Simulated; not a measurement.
**H10OSi4: phonons and relaxing the atoms**

Aim: for H10OSi4, 3 runs in a chain (phonons and relaxing the atoms).

Method: DFT B3LYP, Gaussian basis def2-TZVP, and further levels as typed in the inputs.

## Step 1: The structure to begin with

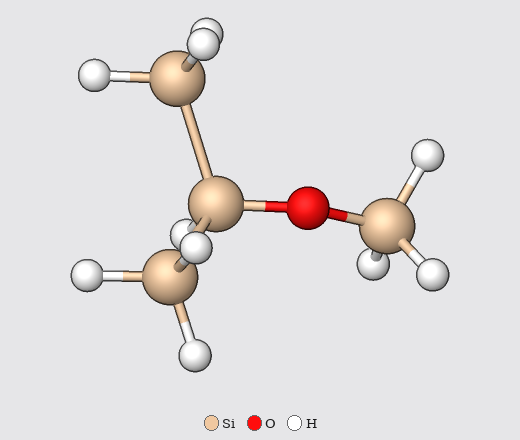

Start, viewed from a chosen angle; silicon light orange, oxygen red, hydrogen white.

Coordinates:

```xyz
15

Si    0.1624   -0.1289   -0.5418
Si    1.0815    1.9978   -0.9799
Si    1.7796   -1.6546    0.2451
O    -1.0554    0.0142    0.5622
Si   -2.6113   -0.1986    1.0280
H    -0.3939   -0.6642   -1.8178
H     2.1419    1.8717   -2.0117
H     0.0405    2.9303   -1.4806
H     1.6837    2.5776    0.2460
H     1.1711   -2.9839    0.5035
H     2.8458   -1.8116   -0.7767
H     2.4000   -1.1682    1.5022
H    -3.1402    1.0835    1.5443
H    -2.6708   -1.2199    2.0984
H    -3.4348   -0.6452   -0.1212
```

## Step 2: Phonons: H10OSi4

It takes the final geometry of an earlier run.

input.yaml reads:

```yaml
crystal:
  periodic: [false, false, false]
  atoms:
    - { symbol: Si, position_ang: [0.16239605, -0.12891502, -0.54176481] }
    - { symbol: Si, position_ang: [1.08147792, 1.99782942, -0.97987545] }
    - { symbol: Si, position_ang: [1.77963395, -1.65460879, 0.24508296] }
    - { symbol: O, position_ang: [-1.05543998, 0.01419077, 0.56224699] }
    - { symbol: Si, position_ang: [-2.61134406, -0.19859649, 1.02803555] }
    - { symbol: H, position_ang: [-0.39392671, -0.66417621, -1.8177928] }
    - { symbol: H, position_ang: [2.14193628, 1.87171513, -2.01174191] }
    - { symbol: H, position_ang: [0.04049326, 2.93028926, -1.48060536] }
    - { symbol: H, position_ang: [1.6837172, 2.57763611, 0.24598692] }
    - { symbol: H, position_ang: [1.17107644, -2.98388686, 0.50348209] }
    - { symbol: H, position_ang: [2.8457838, -1.81161058, -0.77666866] }
    - { symbol: H, position_ang: [2.39998729, -1.16821946, 1.50217639] }
    - { symbol: H, position_ang: [-3.14022988, 1.08351022, 1.54427485] }
    - { symbol: H, position_ang: [-2.67079726, -1.21991024, 2.09835325] }
    - { symbol: H, position_ang: [-3.43476232, -0.64524426, -0.12119201] }
basis:
  gaussian: { orbitals: def2-TZVP }
hamiltonian:
  xc: b3lyp
phonons: {}
```

Command:

```
dft run input.yaml --threads 4 --pin off --max-ram 10240MiB --backend cpu --events-out ev --progress --plain --runs-dir out
```

Log (excerpt; [...] marks lines left out):

```text
Warning: RAYON_NUM_THREADS=4 ignored (pool sized by the plan → 4); use --threads N
[...]
Functional definition: B3LYP
[...]
1635 factors; their error is unknown
[...]
mean field -33726.86170756 eV, -1239.4393068648 hartree, gradient 5.3e-5 eV, S^2 0.000000; 0 other end points of the search recorded, 0 dependent functions left out
[...]
reference -33726.86208737 eV, -1239.4393208228 hartree; 37, 37 occupied and 202, 202 virtual orbitals, 1635 factors
[...]
1635 factors; their error is unknown
mean field -33726.86161253 eV, -1239.4393033725 hartree, gradient 2.5e-6 eV, S^2 0.000000; 0 other end points of the search recorded, 0 dependent functions left out
[...]
reference -33726.86203392 eV, -1239.4393188583 hartree; 37, 37 occupied and 202, 202 virtual orbitals, 1635 factors
[...]
1635 factors; their error is unknown
mean field -33726.86158847 eV, -1239.4393024885 hartree, gradient 2.7e-6 eV, S^2 0.000000; 0 other end points of the search recorded, 0 dependent functions left out
[...]
reference -33726.86196824 eV, -1239.4393164446 hartree; 37, 37 occupied and 202, 202 virtual orbitals, 1635 factors
[...]
1635 factors; their error is unknown
mean field -33726.86158153 eV, -1239.4393022335 hartree, gradient 2.2e-6 eV, S^2 0.000000; 0 other end points of the search recorded, 0 dependent functions left out
[...]
reference -33726.86196140 eV, -1239.4393161934 hartree; 37, 37 occupied and 202, 202 virtual orbitals, 1635 factors
[...]
1635 factors; their error is unknown
```

## Step 3: The log goes on: b3lypTZVP-v

The log, continued (excerpt; [...] marks lines left out):

```text
mean field -33726.86161005 eV, -1239.4393032816 hartree, gradient 1.6e-6 eV, S^2 0.000000; 0 other end points of the search recorded, 0 dependent functions left out
[...]
reference -33726.86198988 eV, -1239.4393172399 hartree; 37, 37 occupied and 202, 202 virtual orbitals, 1635 factors
[...]
1635 factors; their error is unknown
[...]
reference -33726.86207978 eV, -1239.4393205436 hartree; 37, 37 occupied and 202, 202 virtual orbitals, 1635 factors
[...]
1635 factors; their error is unknown
mean field -33726.86167556 eV, -1239.4393056891 hartree, gradient 1.7e-6 eV, S^2 0.000000; 0 other end points of the search recorded, 0 dependent functions left out
[...]
reference -33726.86205540 eV, -1239.4393196479 hartree; 37, 37 occupied and 202, 202 virtual orbitals, 1635 factors
[...]
1635 factors; their error is unknown
[...]
```

## Step 4: The log goes on: b3lypTZVP-v

The log, continued (excerpt; [...] marks lines left out):

```text
mean field -33726.86167768 eV, -1239.4393057667 hartree, gradient 1.0e-6 eV, S^2 0.000000; 0 other end points of the search recorded, 0 dependent functions left out
[...]
reference -33726.86205747 eV, -1239.4393197239 hartree; 37, 37 occupied and 202, 202 virtual orbitals, 1635 factors
[...]
1635 factors; their error is unknown
[...]
Atom 14 at    -3.434762    -0.645244    -0.121192 Å, force     0.000094    -0.000103     0.000234 eV/Å
Dipole moment:    -0.057675    -0.024382    -0.028993 e Å
Vibrations: 11.70 33.03 63.73 86.22 90.80 102.33 160.79 166.34 349.36 416.01 426.96 504.21 523.57 558.75 610.55 728.89 735.83 738.49 815.07 880.54 898.86 943.79 947.18 949.13 954.28 964.43 969.70 994.43 1105.29 2162.78 2205.79 2210.38 2216.06 2218.17 2219.91 2221.95 2223.68 2232.66 [...]
```

Wall time 5.9 min (4 threads of Intel Xeon Platinum 8259CL at 2.50GHz (Skylake/Cascade Lake), shared host); peak memory 0.86 GiB.

(Part 1 of 3 ends here.)
